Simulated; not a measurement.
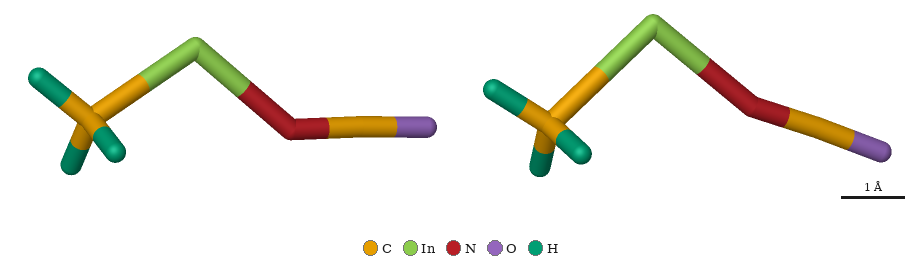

Two geometries of C2H3InNO (multiplicity 2), drawn at one scale. One is the start of a relaxation, the other its converged end. Style: stick. Shown at a tilt.

These are results of UKS PBE0-D4/def2-TZVP, not measurements. (force threshold 0.005 eV/Å; at most 150 steps)

### Which geometry has the lower energy?

The left one is the relaxed one. The start comes from GFN2-xTB. Over 11 accepted moves (12 points after the start) the energy falls by 0.199 eV. Largest force component: 1.3 eV/Å at the start, 0.0049 eV/Å at the end. The line search rejected the trial step at point 5 of the run, counted from 0. The O atom moves most after the best rigid fit: 0.40 Å. By element the largest moves are O 0.40 Å, N 0.37 Å, In 0.37 Å, H 0.20 Å, C 0.08 Å. Near-neighbour distances that change, for instance: C–In 2.447 → 2.204 Å, In–N 2.138 → 2.084 Å, C–N 1.189 → 1.202 Å, C–H 1.082 → 1.090 Å. Among the angles between lasting bonds that change: In–N–C 158.9° → 138.9°, C–In–N 101.9° → 109.6°, In–C–H 102.9° → 106.2°.

Time and hardware: a run of the PBE0-D4/def2-TZVP relaxation behind this (8 atoms in its input) took 50 s on 4 threads of Arm Neoverse V2. Command: `dft run in.yaml --threads 4 --pin off --events-out ev --progress --plain --max-ram 10444MiB`. The host was shared with other jobs. The program was a development build.
